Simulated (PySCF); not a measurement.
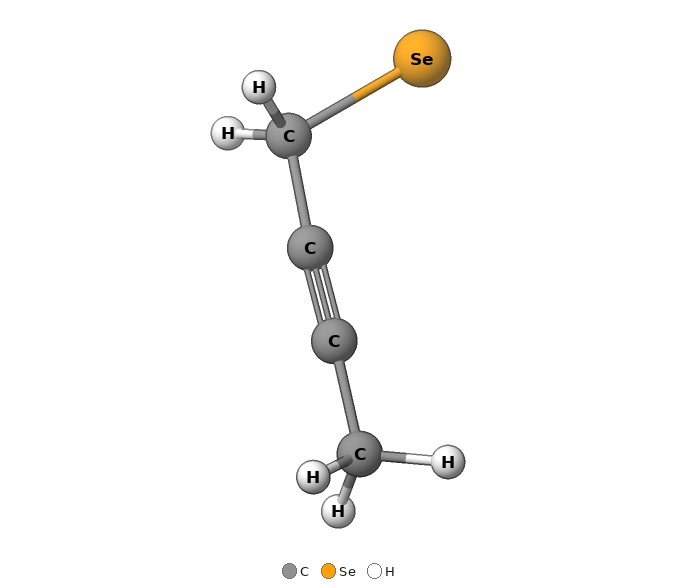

Charge −1, singlet. Computed geometry: GFN2-xTB optimisation. No frequency run is at hand to confirm it as a minimum. Level of theory: PBE0/def2-SVPD, gas phase (PySCF 2.14.0).

What does the calculation give?

The species is C4H5Se(-) (`CC#CC[Se-]`).
- HOMO energy (Kohn–Sham orbital): −0.15 eV
- mean static polarisability: 106.0 bohr³

The geometry is semi-empirical. Around Se such bond lengths and angles can be off by a tenth of an ångström or more and by several degrees, and values that hang on the shape move with them.

Run time: the TDDFT PBE0/def2-SVPD run behind this (10 atoms in its input) needed 15 s of wall time on one thread of Intel Xeon Platinum 8488C, with a peak memory of 0.65 GiB. The host was shared with other jobs.
